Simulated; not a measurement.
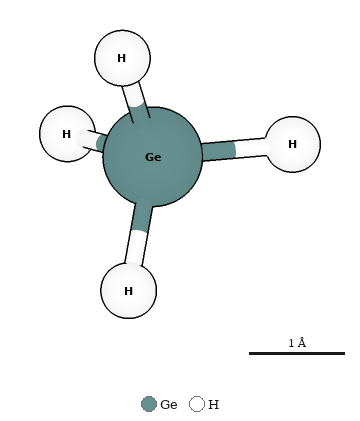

**Figure 1.** The structure as given in the input (ball-and-stick view, seen at a tilt). Sticks mark near contacts.

GeH₄ (charge −1): energy and gradient calculation

System: GeH₄, charge −1, multiplicity 2.
Method: CCSDT(Q)/3-21G, UHF.

The geometry is that of the parent species in another charge or spin state. The geometry comes from this level: PBE0-D4/def2-TZVP.

### Input file
```yaml
crystal:
  periodic: [false, false, false]
  atoms:
    - {symbol: Ge, position_ang: [0.000100, 0.000100, -0.000000]}
    - {symbol: H, position_ang: [1.148100, -0.756300, 0.680600]}
    - {symbol: H, position_ang: [-1.238800, -0.030000, 0.904200]}
    - {symbol: H, position_ang: [-0.329200, -0.669100, -1.340600]}
    - {symbol: H, position_ang: [0.419800, 1.455400, -0.244100]}
basis:
  gaussian:
    orbitals: 3-21G.json
    fitting: {mean_field: cc-pVTZ-jkfit, correlation: cc-pVTZ-rifit}
    symmetry_tolerance_ang: 0.01
total_charge: -1
magnetization:
  spin_polarized: true
  initial_magnetization: 1
correlation:
  method: ccsdt_q
  diis_vectors: 5
output: {forces: true, orbitals: {seedname: orbitals}}
```

Command:
```bash
dft run in.yaml --threads 1 --pin off --max-ram 2610MiB --events-out events.jsonl --progress --plain --runs-dir runs
```

### Log
```
Functional definition: HF
  name "HF"
  exchange = exact_x
  correlation = 0
327 factors; integrals over basis functions are off by at most 3.0e-3 eV
286 factors; integrals over basis functions are off by at most 1.3e2 eV
mean field evaluation 1: about -56258.0362 eV, gradient 7.1e0 eV
mean field evaluation 2: about -56258.4947 eV, gradient 1.5e0 eV
mean field evaluation 4: about -56258.5214 eV, gradient 1.4e-1 eV
mean field evaluation 8: about -56258.5392 eV, gradient 2.0e-1 eV
mean field evaluation 16: about -56258.5810 eV, gradient 7.8e-1 eV
mean field evaluation 32: about -56258.5780 eV, gradient 4.5e-6 eV
mean field evaluation 64: about -56258.5907 eV, gradient 1.1e-1 eV
mean field evaluation 96: about -56258.5639 eV, gradient 6.8e-1 eV
mean field evaluation 128: about -56258.5708 eV, gradient 5.7e-1 eV
mean field evaluation 160: about -56258.5780 eV, gradient 1.9e-3 eV
mean field evaluation 192: about -56258.5217 eV, gradient 3.4e-2 eV
mean field evaluation 224: about -56258.5218 eV, gradient 1.9e-4 eV
mean field -56258.59541476 eV, -2067.4652480469 hartree, gradient 1.7e-6 eV, S^2 0.762086; 18 other end points of the search recorded, 0 dependent functions left out
determinant -56258.59541476 eV, -2067.4652480469 hartree, with singles and doubles -56260.95724780 eV, -2067.5520438102 hartree
determinant -56258.59505796 eV, -2067.4652349345 hartree, with singles and doubles -56260.95690186 eV, -2067.5520310970 hartree
determinant -56258.57800183 eV, -2067.4646081336 hartree, with singles and doubles -56260.95632166 eV, -2067.5520097751 hartree
determinant -56258.57769210 eV, -2067.4645967512 hartree, with singles and doubles -56260.95605300 eV, -2067.5519999019 hartree
determinant -56258.57739772 eV, -2067.4645859328 hartree, with singles and doubles -56260.95579991 eV, -2067.5519906013 hartree
determinant -56258.52181093 eV, -2067.4625431558 hartree, with singles and doubles -56260.95103343 eV, -2067.5518154361 hartree
determinant -56256.12320187 eV, -2067.3743958989 hartree, with singles and doubles -56258.76215185 eV, -2067.4713755220 hartree
determinant -56258.59541476 eV, -2067.4652480469 hartree, with singles and doubles -56260.95754166 eV, -2067.5520546094 hartree
determinant -56258.59505796 eV, -2067.4652349345 hartree, with singles and doubles -56260.95719580 eV, -2067.5520418994 hartree
determinant -56258.57800183 eV, -2067.4646081336 hartree, with singles and doubles -56260.95632749 eV, -2067.5520099894 hartree
determinant -56258.57769210 eV, -2067.4645967512 hartree, with singles and doubles -56260.95613738 eV, -2067.5520030029 hartree
determinant -56258.57739772 eV, -2067.4645859328 hartree, with singles and doubles -56260.95580577 eV, -2067.5519908165 hartree
determinant -56258.52181093 eV, -2067.4625431558 hartree, with singles and doubles -56260.95100448 eV, -2067.5518143722 hartree
9 core orbitals not correlated: weight in the atoms' cores, before any rotation towards them, 1.000 or more for the frozen orbitals, at most 0.000 for the correlated occupied ones
reference -56258.59541476 eV, -2067.4652480469 hartree; 10, 9 occupied and 12, 13 virtual orbitals, 286 factors
Error: the run needs more than the 2.54 GiB of memory given, because the steps of its equations don't fit beside its arrays
```

### What the run reported

- outcome: refused by the program
- hardware: 1 thread of Arm Neoverse V1, 24 GiB of memory available, shared host

Settings chosen away from the usual ones: partner set to anion (from base). The program refused the input: “the run needs more than the 2.54 GiB of memory given, because the steps of its equations don't fit beside its arrays”

The run behind this (5 atoms in its input) lasted 53 s of wall time on one thread of Arm Neoverse V1. The machine was shared, and the program was a development build.
